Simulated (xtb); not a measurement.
**Geometry relaxation, with input and output: CH3ClFOSi (part 1 of 4)**

CH3ClFOSi, multiplicity 2, SMILES CO[Si](F)Cl, computed with GFN1-xTB (xtb 6.7.1).

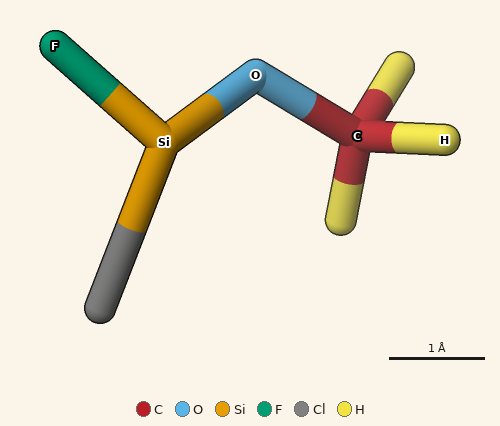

Fig. 1: The input geometry (stick view, seen at a tilt). Bond lengths as drawn: Cl–Si 1.96 Å, C–H 0.99 to 1.17 Å, C–O 1.38 Å, F–Si 1.53 Å and O–Si 1.72 Å.

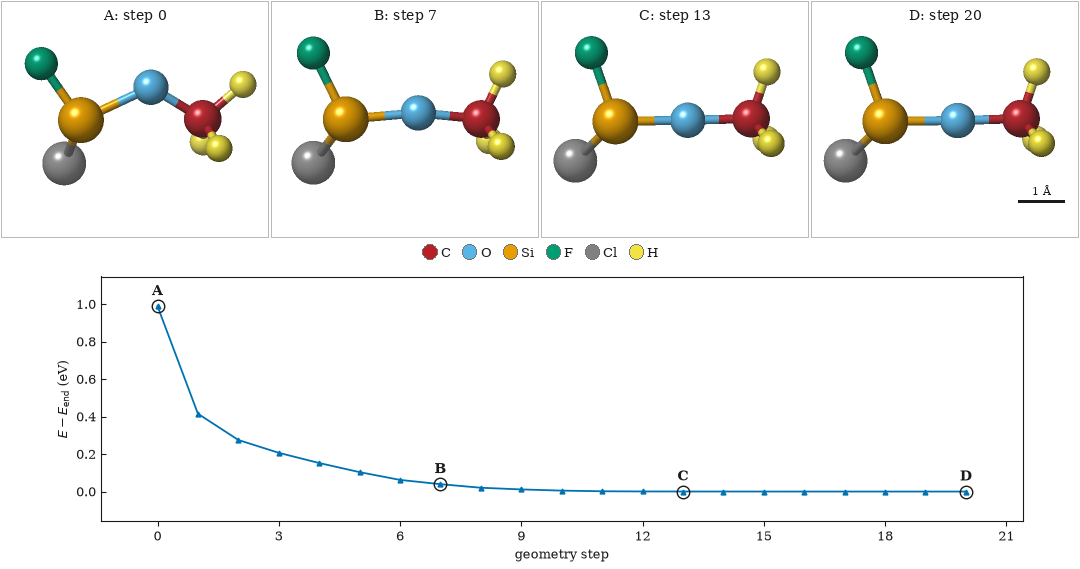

Fig. 2: Frames of the relaxation (ball-and-stick view, seen at a tilt) above the curves, on which the letters mark them (steps are counted from 0).

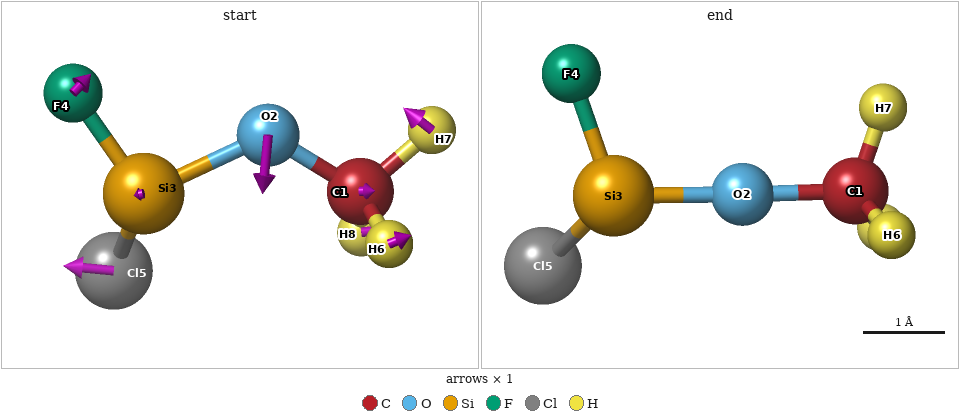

Fig. 3: Before (left) and after (right) the relaxation, at one scale (ball-and-stick view, seen at a tilt). The pink arrows give the displacements, at true length. O2 moves most after the best rigid fit: 0.75 Å. By element the largest moves are O 0.75 Å, Cl 0.64 Å, H 0.50 Å, F 0.35 Å, C 0.20 Å, Si 0.13 Å. Among the contacts that change: C1–H8 0.986 → 1.096 Å, O2–Si3 1.716 → 1.612 Å, Si3–Cl5 1.957 → 2.046 Å, Si3–F4 1.532 → 1.611 Å. Among the angles that change: C1–O2–Si3 123.1° → 178.5°, H6–C1–H7 97.4° → 108.8°, O2–Si3–F4 100.0° → 108.6°. Over 20 geometry steps the energy falls by 0.989 eV. (Atoms are counted from 1 in the order of the input.)

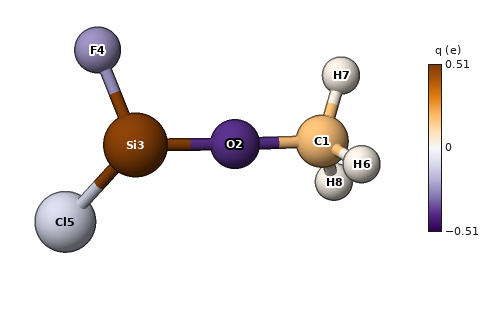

Fig. 4: Mulliken charges, as the colour of each atom (ball-and-stick view, seen at a tilt; atoms are numbered from 1 in the order of the input). By element: C +0.18, O −0.39, Si +0.49, F −0.25, Cl −0.11 and H +0.02 to +0.03 e.

The input and output of the run follow.

The input (mol.xyz):
```
8

C     -0.49760    -0.48309     0.89838
O      0.20118    -0.63436    -0.28107
Si     1.03906     0.65360    -1.04427
F      1.36868    -0.00253    -2.38920
Cl    -0.15172     2.18305    -1.31584
H      0.18229    -0.40543     1.81238
H     -0.98094    -1.52091     1.15683
H     -1.18896     0.21964     0.92568
```

File .CHRG:
```
0
```

File .UHF:
```
1
```

Command:
```bash
xtb mol.xyz --gfn 1 -o extreme > xtb.out
```

Log:
```
* xtb version 6.7.1
   ID    Z sym.   atoms
    1    6 C      1
    2    8 O      2
    3   14 Si     3
    4    9 F      4
    5   17 Cl     5
    6    1 H      6-8

           -------------------------------------------------
          |                Calculation Setup                |
           -------------------------------------------------

          program call               : xtb mol.xyz --gfn 1 -o extreme
          coordinate file            : mol.xyz
          omp threads                :                     1

           -------------------------------------------------
          |                 G F N 1 - x T B                 |
           -------------------------------------------------

      * Hamiltonian:
        H0-scaling (s, p, d)           1.850000    2.250000    2.000000
        zeta-weighting                 0.000000
      * Dispersion:
        s8                             2.400000
        a1                             0.630000
        a2                             5.000000
        s9                             0.000000
      * Repulsion:
        kExp                           1.500000
        rExp                           1.000000
      * Coulomb:
        alpha                          2.000000
        third order                    atomic
        anisotropic                    false
      * Halogen bond correction:
        rad-scale                      1.300000
        damping                        0.440000

          ...................................................
          :                      SETUP                      :
          :.................................................:
          :  # basis functions                  38          :
          :  # atomic orbitals                  36          :
          :  # shells                           18          :
          :  # electrons                        31          :
          :  # halogen bonds                     1          :
          :  max. iterations                   250          :
          :  Hamiltonian                  GFN1-xTB          :
          :  restarted?                      false          :
          :  GBSA solvation                  false          :
          :  PC potential                    false          :
          :  electronic temp.          300.0000000     K    :
          :  accuracy                    1.0000000          :
          :  -> integral cutoff          0.2500000E+02      :
          :  -> integral neglect         0.1000000E-07      :
          :  -> SCF convergence          0.1000000E-05 Eh   :
          :  -> wf. convergence          0.2000000E-04 e    :
          :  Broyden damping             0.4000000          :
          :  net charge                          0          :
          :  unpaired electrons                  1          :
          ...................................................

 iter      E             dE          RMSdq      gap      omega  full diag
   1    -19.8648869 -0.198649E+02  0.754E+00    5.03       0.0  T
   2    -19.8978563 -0.329694E-01  0.441E+00    4.67       1.0  T
   3    -19.8930328  0.482345E-02  0.122E+00    5.22       1.0  T
   4    -19.8996025 -0.656971E-02  0.329E-01    4.99       1.0  T
   5    -19.9006355 -0.103296E-02  0.575E-02    5.08       1.0  T
   6    -19.9006444 -0.896452E-05  0.250E-02    5.06       1.4  T
   7    -19.9006447 -0.243495E-06  0.111E-03    5.06      31.8  T
   8    -19.9006447 -0.793882E-08  0.487E-04    5.06      72.6  T
   9    -19.9006447 -0.769926E-09  0.713E-05    5.06     495.7  T
  10    -19.9006447 -0.118057E-10  0.273E-05    5.06    1295.3  T

   *** convergence criteria satisfied after 10 iterations ***

         #    Occupation            Energy/Eh            Energy/eV
      -------------------------------------------------------------
         1        2.0000           -0.9153600             -24.9082
       ...           ...                  ...                  ...
        10        2.0000           -0.5292020             -14.4003
        11        2.0000           -0.5104127             -13.8890
        12        2.0000           -0.4851231             -13.2009
        13        2.0000           -0.4754529             -12.9377
        14        2.0000           -0.4616972             -12.5634
        15        2.0000           -0.4575787             -12.4514
        16        1.0000           -0.3345027              -9.1023 (HOMO)
        17                         -0.1486369              -4.0446 (LUMO)
        18                         -0.1170632              -3.1855
        19                         -0.1129334              -3.0731
        20                         -0.0834008              -2.2695
        21                         -0.0704768              -1.9178
       ...                                ...                  ...
        36                          1.0514672              28.6119
      -------------------------------------------------------------
                  HL-Gap            0.1858658 Eh            5.0577 eV
             Fermi-level           -0.3188052 Eh           -8.6751 eV

 SCC (total)                   0 d,  0 h,  0 min,  0.010 sec
 SCC setup                      ...        0 min,  0.000 sec (  2.539%)
 Dispersion                     ...        0 min,  0.000 sec (  0.492%)
 classical contributions        ...        0 min,  0.000 sec (  0.263%)
 integral evaluation            ...        0 min,  0.003 sec ( 28.012%)
 iterations                     ...        0 min,  0.003 sec ( 28.022%)
 molecular gradient             ...        0 min,  0.004 sec ( 38.972%)
 printout                       ...        0 min,  0.000 sec (  1.569%)

         :::::::::::::::::::::::::::::::::::::::::::::::::::::
         ::                     SUMMARY                     ::
         :::::::::::::::::::::::::::::::::::::::::::::::::::::
         :: total energy             -19.786561493172 Eh    ::
         :: gradient norm              0.194402722706 Eh/a0 ::
         :: HOMO-LUMO gap              5.057666697933 eV    ::
         ::.................................................::
         :: SCC energy               -19.900644692808 Eh    ::
         :: -> electrostatic           0.046158405487 Eh    ::
         :: repulsion energy           0.116764831553 Eh    ::
         :: dispersion energy         -0.002681631918 Eh    ::
         :: halogen bond corr.         0.000000000000 Eh    ::
         :: add. restraining           0.000000000000 Eh    ::
         :: total charge               0.000000000000 e     ::
         :::::::::::::::::::::::::::::::::::::::::::::::::::::

      -----------------------------------------------------------
     |                   =====================                   |
     |                        A N C O P T                        |
     |                   =====================                   |
     |               Approximate Normal Coordinate               |
     |                Rational Function Optimizer                |
      -----------------------------------------------------------
      -----------------------------------------------------------
     |                   =====================                   |
     |                        A N C O P T                        |
     |                   =====================                   |
     |               Approximate Normal Coordinate               |
     |                Rational Function Optimizer                |
      -----------------------------------------------------------

          ...................................................
          :                      SETUP                      :
          :.................................................:
          :   optimization level           extreme          :
          :   max. optcycles                   200          :
          :   ANC micro-cycles                  20          :
          :   degrees of freedom                18          :
          :.................................................:
          :   RF solver                   davidson          :
          :   write xtbopt.log                true          :
          :   linear?                        false          :
          :   energy convergence         0.5000000E-07 Eh   :
          :   grad. convergence          0.5000000E-04 Eh/α :
          :   maxmium RF displ.          1.0000000          :
          :   Hlow (freq-cutoff)         0.1000000E-01      :
          :   Hmax (freq-cutoff)         5.0000000          :
          :   S6 in model hess.         20.0000000          :
          ...................................................

generating ANC from exact Hessian ...
Using Lindh-Hessian (1995)
 Shifting diagonal of input Hessian by    5.2373077730171703E-003
 Lowest  eigenvalues of input Hessian
    0.000000    0.000000    0.000000    0.000000    0.000000    0.000000
    0.010000    0.015163    0.026989    0.047925    0.064828    0.070069
    0.091936    0.112622    0.155180    0.187917    0.244879    0.414835
 Highest eigenvalues
    0.515519    0.861508    1.079962    1.363738    1.698706    2.031938

........................................................................
.............................. CYCLE    1 ..............................
........................................................................

 iter      E             dE          RMSdq      gap      omega  full diag
   1    -19.9006447 -0.199006E+02  0.774E-06    5.06       0.0  T
   2    -19.9006447 -0.216716E-12  0.183E-06    5.06   19292.8  T
   3    -19.9006447 -0.426326E-13  0.889E-07    5.06   39768.6  T
     SCC iter.                  ...        0 min,  0.001 sec
     gradient                   ...        0 min,  0.004 sec
 * total energy  :   -19.7865615 Eh     change       -0.3410605E-11 Eh
   gradient norm :     0.1944027 Eh/α   predicted     0.0000000E+00 (-100.00%)
   displ. norm   :     0.2460496 α      lambda       -0.3416082E-01
   maximum displ.:     0.1262713 α      in ANC's #16, #12, #7, ...

........................................................................
.............................. CYCLE    2 ..............................
........................................................................

 iter      E             dE          RMSdq      gap      omega  full diag
   1    -19.8980219 -0.198980E+02  0.292E-01    5.18       0.0  T
   2    -19.8983824 -0.360422E-03  0.103E-01    5.18       1.0  T
   3    -19.8984135 -0.311683E-04  0.667E-02    5.13       1.0  T
   4    -19.8984318 -0.182623E-04  0.187E-02    5.13       1.9  T
   5    -19.8984328 -0.958511E-06  0.677E-03    5.13       5.2  T
   6    -19.8984328 -0.222024E-07  0.110E-03    5.13      32.1  T
   7    -19.8984328 -0.126394E-08  0.163E-04    5.13     217.3  T
   8    -19.8984328 -0.677289E-10  0.307E-05    5.13    1149.9  T
     SCC iter.                  ...        0 min,  0.002 sec
     gradient                   ...        0 min,  0.004 sec
 * total energy  :   -19.8076462 Eh     change       -0.2108473E-01 Eh
   gradient norm :     0.0710643 Eh/α   predicted    -0.1811446E-01 ( -14.09%)
   displ. norm   :     0.2245739 α      lambda       -0.7767856E-02
   maximum displ.:     0.1324186 α      in ANC's #3, #4, #2, ...

........................................................................
.............................. CYCLE    3 ..............................
........................................................................

 iter      E             dE          RMSdq      gap      omega  full diag
   1    -19.9033258 -0.199033E+02  0.978E-02    5.17       0.0  T
   2    -19.9034255 -0.997148E-04  0.357E-02    5.13       1.0  T
   3    -19.9034292 -0.372044E-05  0.169E-02    5.10       2.1  T
   4    -19.9034297 -0.486230E-06  0.570E-03    5.09       6.2  T
   5    -19.9034300 -0.312376E-06  0.203E-03    5.09      17.4  T
   6    -19.9034300 -0.240355E-08  0.438E-04    5.09      80.8  T
   7    -19.9034300 -0.123531E-09  0.987E-05    5.09     358.1  T
   8    -19.9034300 -0.205702E-10  0.165E-05    5.09    2146.8  T
     SCC iter.                  ...        0 min,  0.002 sec
     gradient                   ...        0 min,  0.004 sec
 * total energy  :   -19.8127971 Eh     change       -0.5150917E-02 Eh
   gradient norm :     0.0305561 Eh/α   predicted    -0.4079803E-02 ( -20.79%)
   displ. norm   :     0.2942890 α      lambda       -0.3521748E-02
   maximum displ.:     0.1925135 α      in ANC's #3, #2, #4, ...

........................................................................
.............................. CYCLE    4 ..............................
........................................................................

 iter      E             dE          RMSdq      gap      omega  full diag
   1    -19.9037774 -0.199038E+02  0.888E-02    5.10       0.0  T
   2    -19.9038814 -0.103991E-03  0.398E-02    5.04       1.0  T
   3    -19.9038836 -0.219649E-05  0.208E-02    5.03       1.7  T
   4    -19.9038838 -0.235674E-06  0.589E-03    5.01       6.0  T
   5    -19.9038841 -0.236874E-06  0.262E-03    5.01      13.5  T
   6    -19.9038841 -0.248038E-07  0.575E-04    5.01      61.5  T
   7    -19.9038841 -0.418261E-09  0.913E-05    5.01     387.5  T
   8    -19.9038841 -0.177245E-10  0.183E-05    5.01    1930.4  T
     SCC iter.                  ...        0 min,  0.002 sec
     gradient                   ...        0 min,  0.004 sec
 * total energy  :   -19.8153115 Eh     change       -0.2514380E-02 Eh
   gradient norm :     0.0280092 Eh/α   predicted    -0.1913378E-02 ( -23.90%)
   displ. norm   :     0.3535562 α      lambda       -0.2704623E-02
   maximum displ.:     0.2206329 α      in ANC's #2, #3, #4, ...

........................................................................
.............................. CYCLE    5 ..............................
........................................................................
```

Timing: the xtb run behind this (8 atoms in its input) needed 0.26 s (wall time) on one thread of Intel Xeon at 2.7 GHz. The host was shared, so the time is rough.
